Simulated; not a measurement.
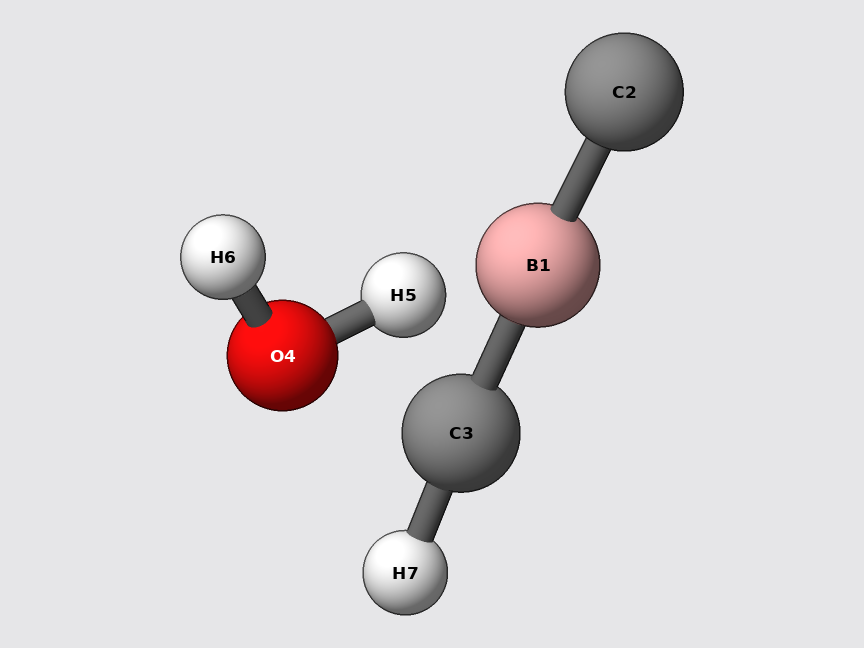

The questions are on Mulliken charges. Computed geometry: PBE-D4/def2-SVP optimisation. No frequency run is at hand to confirm it as a minimum. Method: RKS PBE-D4/def2-SVP.

Question: Which atom carries the highest charge (most positive or least negative)?

Answer: C3 (0.20 e).

Question: And the lowest?

Answer: B1 (−0.52 e).

Give the Mulliken charges atom by atom.

```json
{"atom": "B1", "value (e)": "−0.52"}
{"atom": "C2", "value (e)": "0.08"}
{"atom": "C3", "value (e)": "0.20"}
{"atom": "O4", "value (e)": "−0.21"}
{"atom": "H5", "value (e)": "0.17"}
{"atom": "H6", "value (e)": "0.17"}
{"atom": "H7", "value (e)": "0.10"}
```

Mulliken values depend strongly on the basis set and can even reverse the polarity of a bond.

Timing: a run of the calculation behind this (7 atoms in its input) needed 40 s on 2 threads of Arm Neoverse V1. The host was shared, so the time is rough. The program was a development build.
